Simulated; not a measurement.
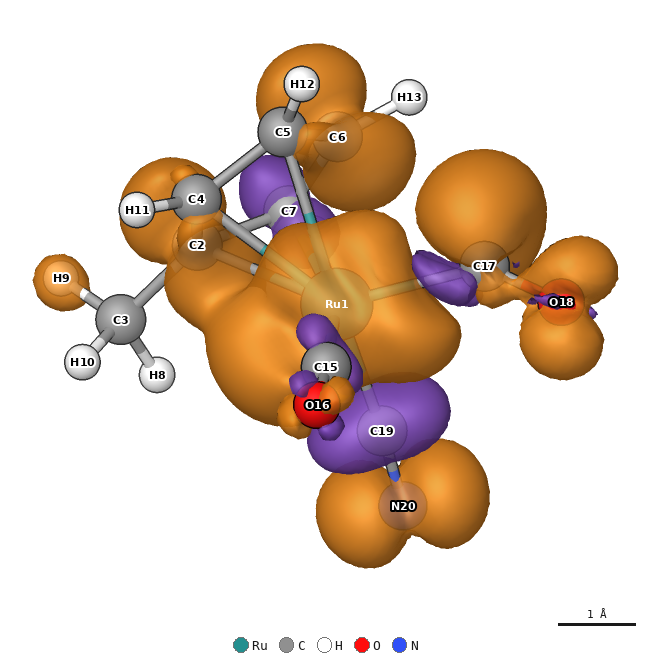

Figure 1: C9H7NO2Ru (triplet). Isosurfaces of the spin density at +0.015 (orange) and −0.015 e/Å³ (purple), seen at a tilt.

Geometry: r2SCAN-D4/def2-SVP; core potentials replace the inner electrons of Ru.

Method: UKS PBE0-D4/def2-TZVP.

```yaml
atoms:
  - { symbol: Ru, position_ang: [-0.0610, 0.3547, -0.8918] }
  - { symbol: C, position_ang: [0.2779, -0.6939, 1.1862] }
  - { symbol: C, position_ang: [0.7599, -2.1039, 1.2437] }
  - { symbol: C, position_ang: [1.0908, 0.4861, 1.0801] }
  - { symbol: C, position_ang: [0.2308, 1.6307, 1.0717] }
  - { symbol: C, position_ang: [-1.1104, 1.1653, 1.1641] }
  - { symbol: C, position_ang: [-1.0877, -0.2602, 1.1525] }
  - { symbol: H, position_ang: [0.0540, -2.7878, 0.7507] }
  - { symbol: H, position_ang: [0.8630, -2.4272, 2.2945] }
  - { symbol: H, position_ang: [1.7444, -2.2127, 0.7657] }
  - { symbol: H, position_ang: [2.1818, 0.5032, 1.0767] }
  - { symbol: H, position_ang: [0.5515, 2.6717, 1.0339] }
  - { symbol: H, position_ang: [-2.0056, 1.7865, 1.1309] }
  - { symbol: H, position_ang: [-1.9576, -0.9177, 1.1843] }
  - { symbol: C, position_ang: [1.2775, 0.7400, -2.1167] }
  - { symbol: O, position_ang: [2.1366, 0.9750, -2.8492] }
  - { symbol: C, position_ang: [-1.1614, 1.8475, -1.7847] }
  - { symbol: O, position_ang: [-1.5792, 2.1836, -2.8109] }
  - { symbol: C, position_ang: [-0.8686, -1.0234, -2.0374] }
  - { symbol: N, position_ang: [-1.3367, -1.9176, -2.6445] }
```

> Describe the spin distribution.

The unpaired spin (2 electrons) lies mostly on Ru1 (about 1.1), C17 (about 0.3), N20 (about 0.2), C6 (about 0.2), C2 (about 0.1) and O18 (about 0.1), in electrons by Hirshfeld's partition.

Cost: the PBE0-D4/def2-TZVP single point behind this (20 atoms in its input) took 55 s (wall time) on 4 threads of Arm Neoverse V2. The command was `dft run in.yaml --threads 4 --pin off --events-out ev --progress --plain --max-ram 6963MiB`. The host was shared with other jobs. The program was a development build.
